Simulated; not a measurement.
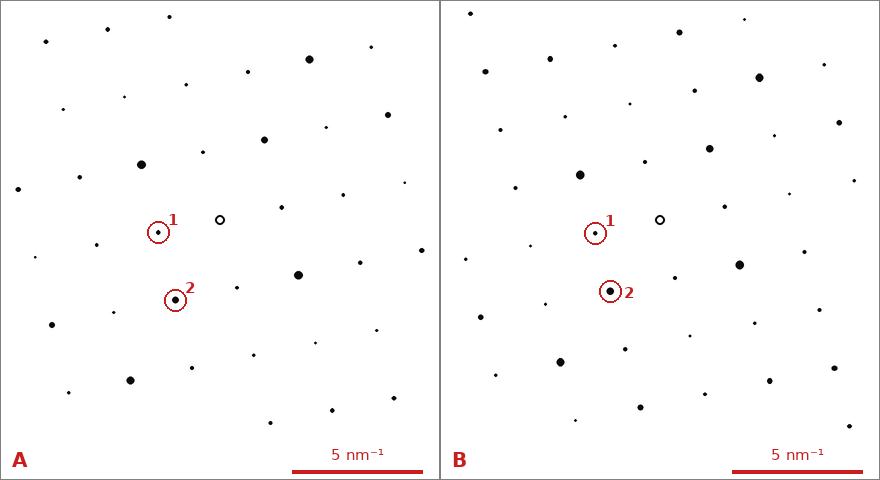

Kinematic electron diffraction patterns (300 kV, B = 0.5 Å², same scale) along [101] of the run's own cell, for the start and the end of one relaxation of Zr3Al2Sn2 with the program, DFT, PAW plane waves, r2scan. k mesh 5×5×5. The start is a generated model structure, and the relaxation ends in the nearest stationary point of its symmetry, not necessarily the ground state. Spot 1 is 0 -1 0 and spot 2 is 1 -1 -1 in both.

Start structure:

```yaml
crystal:
  lattice:
    - [0.00000, 0.00000, 4.44446]
    - [4.01386, 0.00000, 0.00000]
    - [2.00693, 8.89746, -2.22223]
  atoms:
    - { symbol: Sn, position: [0.35840, 0.64160, 0.71680] }
    - { symbol: Sn, position: [0.64160, 0.35840, 0.28320] }
    - { symbol: Al, position: [0.43510, 0.06490, 0.87020] }
    - { symbol: Al, position: [0.56490, 0.93510, 0.12980] }
    - { symbol: Zr, position: [0.00000, 0.50000, 0.00000] }
    - { symbol: Zr, position: [0.18320, 0.81680, 0.36640] }
    - { symbol: Zr, position: [0.81680, 0.18320, 0.63360] }
```

Which pattern belongs to the start structure, and which to the relaxed one?

Answer. B is the start: its cell gives d(1) = 3.915 Å, d(2) = 2.979 Å and an angle of 43.6°. A is the relaxed structure, with d(1) = 4.115 Å (+5.1 %), d(2) = 2.818 Å (-5.4 %) and 49.4°.

Summarise the relaxation behind the change.

Answer. The volume changed by -7.2 % to 21.04 Å³ an atom; with the mean shift removed, the atoms moved by up to 0.16 Å relative to the cell; the space group stayed Immm (No. 71); the free energy fell by 260 meV an atom. Relaxed cell: a = 3.784 Å, b = 4.221 Å, c = 9.647 Å, α = 77.36°, β = 101.31°, γ = 90.00°.

The run behind this (7 atoms in its input) needed 2.2 min (wall time) on 2 threads of Arm Neoverse V2. Command: `dft run input.yaml --threads 2 --pin off --max-ram 3584MiB --backend cpu --events-out ev --progress --plain --runs-dir out`. The host was shared, and the program was a development build.
